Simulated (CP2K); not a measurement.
# CH5ClGeOS (SMILES [CH3][Ge]([OH])([SH])[Cl]) at PM6

Aim: the energy difference between two shapes of CH5ClGeOS at PM6, from 2 runs. 

The results are computed with CP2K 2026.2.

1 further run of the same task is left out (it didn't finish).

**1. Starting point**

CH5ClGeOS has 10 atoms, charge 0, and is taken as a singlet. SMILES: `[CH3][Ge]([OH])([SH])[Cl]`. Geometry: a rough force-field guess. This is one conformer, not always the lowest.

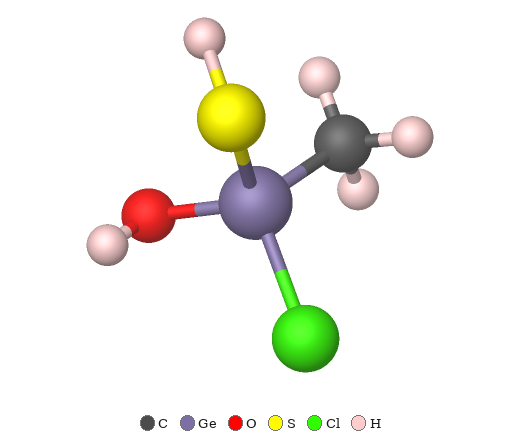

Viewed from a chosen angle; carbon dark grey, germanium purple, oxygen red, sulfur yellow, chlorine green, hydrogen pink.

**2. Energy and gradient at PM6**

File job.inp:

```
&force_eval
 method QUICKSTEP
 &dft
  &qs
   method PM6
   eps_default 1.0E-10
   &se
    &coulomb
     cutoff [angstrom] 50
     rc_range [angstrom] 0
    &end
    &exchange
     cutoff [angstrom] 50
     rc_range [angstrom] 0
    &end
   &end
  &end
  # cluster boundary conditions
  &poisson
   periodic NONE
   poisson_solver ANALYTIC
  &end
  &scf
   scf_guess ATOMIC
   eps_scf 1.0E-06
   max_scf 100
   added_mos 2
   &diagonalization
    algorithm STANDARD
   &end
   &mixing
    method DIRECT_P_MIXING
    alpha 0.4
   &end
  &end
  &print
   &moments
    periodic F
    reference COM
    max_moment 1
   &end
   &mo ON
    energies T
    occupation_numbers T
    ndigits 6
    &each
     qs_scf 0
    &end
    add_last NUMERIC
   &end
   &hirshfeld OFF
   &end
  &end
 &end
 # atoms, cell and kinds
 &subsys
  &cell
   abc 13.8 14.2 13.2
   periodic NONE
  &end
  &coord
   C     -1.326200     0.448700     0.075700
   Ge     0.541000     0.205700    -0.054300
   O      0.902400    -0.576800    -1.625600
   S      1.272400    -1.084600     1.617400
   Cl     1.566700     2.107000     0.054600
   H     -1.703200     1.160600    -0.773300
   H     -1.589900     0.983300     1.034500
   H     -1.858600    -0.465700    -0.006100
   H      1.920700    -0.689700    -1.544200
   H      0.357800    -2.139600     1.224100
  &end
  &topology
   &center_coordinates
   &end
  &end
 &end
 # extra output
 &print
  &forces ON
  &end
 &end
&end
&global
 project_name job
 run_type ENERGY_FORCE
 print_level MEDIUM
&end
```

Started as:

```console
$ OMP_NUM_THREADS=1 cp2k.psmp -i job.inp -o job.out
```

Log:

```text
CP2K| version string:                                       CP2K version 2026.2
 CP2K| Input file name                                                   job.inp

 GLOBAL| Basis set file name                                           BASIS_SET
 GLOBAL| Potential file name                                           POTENTIAL
 GLOBAL| Coordinate file name                                      __STD_INPUT__
 GLOBAL| Method name                                                        CP2K
 GLOBAL| Project name                                                        job
 GLOBAL| Run type                                                   ENERGY_FORCE
 GLOBAL| FFT library                                                       FFTW3
 GLOBAL| Diagonalization library                                       ScaLAPACK
 GLOBAL| Global print level                                               MEDIUM
 GLOBAL| Total number of message passing processes                             1
 GLOBAL| Number of threads for this process                                    1
 GLOBAL| CPU model name                                                  UNKNOWN

 CELL| Volume [angstrom^3]:                                          2586.672000
 CELL| Vector a [angstrom]:      13.800     0.000     0.000   |a| =    13.800000
 CELL| Vector b [angstrom]:       0.000    14.200     0.000   |b| =    14.200000
 CELL| Vector c [angstrom]:       0.000     0.000    13.200   |c| =    13.200000
 CELL| Angle (b,c), alpha [degree]:                                    90.000000
 CELL| Angle (a,c), beta  [degree]:                                    90.000000
 CELL| Angle (a,b), gamma [degree]:                                    90.000000
 CELL| Numerically orthorhombic:                                             YES
 CELL| Periodicity                                                          NONE

 GENERATE|  Preliminary Number of Bonds generated:                             0
 GENERATE|  Achieved consistency in connectivity generation.

                                   2008 - 2015

 SEMIEMPIRICAL|                             Coulomb Integral cutoff/taper values
 SEMIEMPIRICAL| Cutoff [a.u.]                                             94.486
 SEMIEMPIRICAL| Taper  [a.u.]                                             94.486
 SEMIEMPIRICAL| Range  [a.u.]                                              0.000

 SEMIEMPIRICAL|                            Exchange Integral cutoff/taper values
 SEMIEMPIRICAL| Cutoff [a.u.]                                             94.486
 SEMIEMPIRICAL| Taper  [a.u.]                                             94.486
 SEMIEMPIRICAL| Range  [a.u.]                                              0.000

 ATOMIC KIND INFORMATION

  1. Atomic kind: C                                     Number of atoms:       1

     Orbital Basis Set                                             Carbon_STO-6G

       Number of orbital shell sets:                                           2
       Number of orbital shells:                                               2
       Number of primitive Cartesian functions:                               12
       Number of Cartesian basis functions:                                    4
       Number of spherical basis functions:                                    4
       Norm type:                                                              2

     AE Potential information for                                         Carbon
       Gaussian exponent of the core charge distribution:               3.373250
       Electronic configuration (s p d ...):                       2   2   0   0

  2. Atomic kind: Ge                                    Number of atoms:       1

     Orbital Basis Set                                          Germanium_STO-6G

       Number of orbital shell sets:                                           2
       Number of orbital shells:                                               2
       Number of primitive Cartesian functions:                               12
       Number of Cartesian basis functions:                                    4
       Number of spherical basis functions:                                    4
       Norm type:                                                              2

     AE Potential information for                                      Germanium
       Gaussian exponent of the core charge distribution:               1.343725
       Electronic configuration (s p d ...):                       2   2   0   0

  3. Atomic kind: O                                     Number of atoms:       1

     Orbital Basis Set                                             Oxygen_STO-6G

       Number of orbital shell sets:                                           2
       Number of orbital shells:                                               2
       Number of primitive Cartesian functions:                               12
       Number of Cartesian basis functions:                                    4
       Number of spherical basis functions:                                    4
       Norm type:                                                              2

     AE Potential information for                                         Oxygen
       Gaussian exponent of the core charge distribution:               3.753049
       Electronic configuration (s p d ...):                       2   4   0   0

  4. Atomic kind: S                                     Number of atoms:       1

     Orbital Basis Set                                             Sulfur_STO-6G

[... 94 lines left out ...]
 POISSON| Periodicity                                                       NONE

 Extrapolation method: initial_guess

 Number of electrons:                                                         32
 Number of occupied orbitals:                                                 16
 Number of molecular orbitals:                                                18

 Number of orbital functions:                                                 35
 Number of independent orbital functions:                                     35

 SCF WAVEFUNCTION OPTIMIZATION

  Step     Update method      Time    Convergence         Total energy    Change
  ------------------------------------------------------------------------------
     1 P_Mix/Diag. 0.40E+00    0.0     0.73867628       -30.8923209807 -3.09E+01
     2 P_Mix/Diag. 0.40E+00    0.0     0.48950687       -32.7798772328 -1.89E+00
     3 P_Mix/Diag. 0.40E+00    0.0     0.31866826       -34.1304457645 -1.35E+00
     4 P_Mix/Diag. 0.40E+00    0.0     0.20656128       -35.0248287237 -8.94E-01
     5 P_Mix/Diag. 0.40E+00    0.0     0.13416877       -35.5939524717 -5.69E-01
     6 P_Mix/Diag. 0.40E+00    0.0     0.08766415       -35.9482112013 -3.54E-01
     7 DIIS/Diag.  0.88E-02    0.0     0.07331346       -36.1659464508 -2.18E-01
     8 DIIS/Diag.  0.12E-02    0.0     0.00269280       -36.5028985935 -3.37E-01
     9 DIIS/Diag.  0.17E-02    0.0     0.00816021       -36.5028646323  3.40E-05
    10 DIIS/Diag.  0.29E-02    0.0     0.00507405       -36.5028861007 -2.15E-05
    11 DIIS/Diag.  0.71E-03    0.0     0.00398052       -36.5029267922 -4.07E-05
    12 DIIS/Diag.  0.38E-03    0.0     0.00289490       -36.5029352116 -8.42E-06
    13 DIIS/Diag.  0.12E-03    0.0     0.00092354       -36.5029375623 -2.35E-06
    14 DIIS/Diag.  0.29E-04    0.0     0.00025625       -36.5029378213 -2.59E-07
    15 DIIS/Diag.  0.13E-04    0.0     0.00008992       -36.5029378520 -3.07E-08
    16 DIIS/Diag.  0.44E-05    0.0     0.00002365       -36.5029378568 -4.77E-09
    17 DIIS/Diag.  0.25E-05    0.0     0.00001381       -36.5029378571 -3.58E-10
    18 DIIS/Diag.  0.22E-05    0.0     0.00001094       -36.5029378573 -1.29E-10
    19 DIIS/Diag.  0.15E-05    0.0     0.00000732       -36.5029378573 -8.09E-11
    20 DIIS/Diag.  0.94E-06    0.0     0.00000679       -36.5029378574 -2.27E-11
    21 DIIS/Diag.  0.40E-06    0.0     0.00000403       -36.5029378574 -1.14E-11
    22 DIIS/Diag.  0.19E-06    0.0     0.00000063       -36.5029378574 -2.86E-12

  *** SCF run converged in    22 steps ***

  Core-core repulsion energy [eV]:                           2047.17721808221154
  Core Hamiltonian energy [eV]:                             -1610.46960673424451
  Two-electron integral energy [eV]:                        -2860.00613055445137
  Electronic energy [eV]:                                   -3040.47267201146997

  Total energy [eV]:                                         -993.29545392925866

  Atomic reference energy [eV]:                               989.19616666405557
  Heat of formation [kcal/mol]:                               -94.53181754564953

 MO| EIGENVALUES AND OCCUPATION NUMBERS
 MO|
 MO|  Index      Eigenvalue [a.u.]        Eigenvalue [eV]             Occupation
 MO|      1              -1.093605             -29.758505               2.000000
 MO|      2              -1.051603             -28.615560               2.000000
 MO|      3              -0.981313             -26.702872               2.000000
[... 14 lines of this table left out ...]
 MO|     18              -0.018022              -0.490406               0.000000
 MO| Sum:                                                              32.000000
 MO| E(Fermi):           -0.360325 a.u.         -9.804936 eV
 MO| Band gap:            0.324751 a.u.          8.836917 eV

 POPULATION ANALYSIS

  # Atom   Element   Kind        Atomic population                    Net charge
       1      C         1                 4.717826                     -0.717826
       2      Ge        2                 2.878779                      1.121221
       3      O         3                 6.676066                     -0.676066
[... 6 lines of this table left out ...]
      10      H         6                 0.764006                      0.235994
 # Total charge                          32.000000                      0.000000

 SE_DIPOLE| Dipole type                                             non-periodic
 SE_DIPOLE| Moment [a.u.]           0.82137514       0.42659079      -0.00596237
 SE_DIPOLE| Moment [Debye]          2.08772716       1.08428554      -0.01515483
 SE_DIPOLE| Derivative [a.u.]       0.00000000       0.00000000       0.00000000

 ENERGY| Total FORCE_EVAL ( QS ) energy [hartree]            -36.502937857382939

 FORCES| Atomic forces [hartree/bohr]
 FORCES|   Atom     x               y               z               |f|
 FORCES|      1  1.78194131E-03  4.20518113E-02 -1.02322414E-02   4.33154581E-02
 FORCES|      2 -1.55385614E-02  5.25647215E-03  8.33943987E-03   1.84017295E-02
 FORCES|      3  3.37031116E-02  7.89607846E-03  2.52676756E-02   4.28567756E-02
[... 7 lines of this table left out ...]
 FORCES| Sum    -2.70616862E-16  1.45716772E-16  5.10008702E-16
 FORCES| Total atomic force                                       5.95462627E-16

 MEMORY| Estimated peak process memory [MiB]                                 139

 -------------------------------------------------------------------------------
 ----                             MULTIGRID INFO                            ----
 -------------------------------------------------------------------------------
 total grid count     :          6162              cutoff [a.u.]            1.00

 -------------------------------------------------------------------------------
 -                                                                             -
 -                                T I M I N G                                  -
 -                                                                             -
 -------------------------------------------------------------------------------
 SUBROUTINE                       CALLS  ASD         SELF TIME        TOTAL TIME
                                MAXIMUM       AVERAGE  MAXIMUM  AVERAGE  MAXIMUM
 CP2K                                 1  1.0    0.002    0.002    0.039    0.039
 qs_forces                            1  2.0    0.000    0.000    0.032    0.032
 qs_energies                          1  3.0    0.000    0.000    0.030    0.030
 scf_env_do_scf                       1  4.0    0.000    0.000    0.028    0.028
 scf_env_do_scf_inner_loop           22  5.0    0.001    0.001    0.028    0.028
 qs_scf_new_mos                      22  6.0    0.000    0.000    0.019    0.019
 calculate_dm_sparse                 22  7.0    0.000    0.000    0.010    0.010
 cp_dbcsr_plus_fm_fm_t               22  8.0    0.000    0.000    0.010    0.010
 rebuild_ks_matrix                   23  6.9    0.000    0.000    0.008    0.008
 build_se_fock_matrix                23  7.9    0.000    0.000    0.008    0.008
 dbcsr_multiply_generic              22  9.0    0.001    0.001    0.008    0.008
 qs_ks_update_qs_env                 22  6.0    0.000    0.000    0.007    0.007
 build_fock_matrix_coulomb           23  8.9    0.002    0.002    0.005    0.005
 make_m2s                            44 10.0    0.000    0.000    0.004    0.004
 eigensolver_simple                  22  7.0    0.001    0.001    0.004    0.004
 -------------------------------------------------------------------------------

 -------------------------------------------------------------------------------
```

It took 0.24 s on 1 thread of Arm Neoverse V2, shared host.

(Continued in part 2 of 2.)
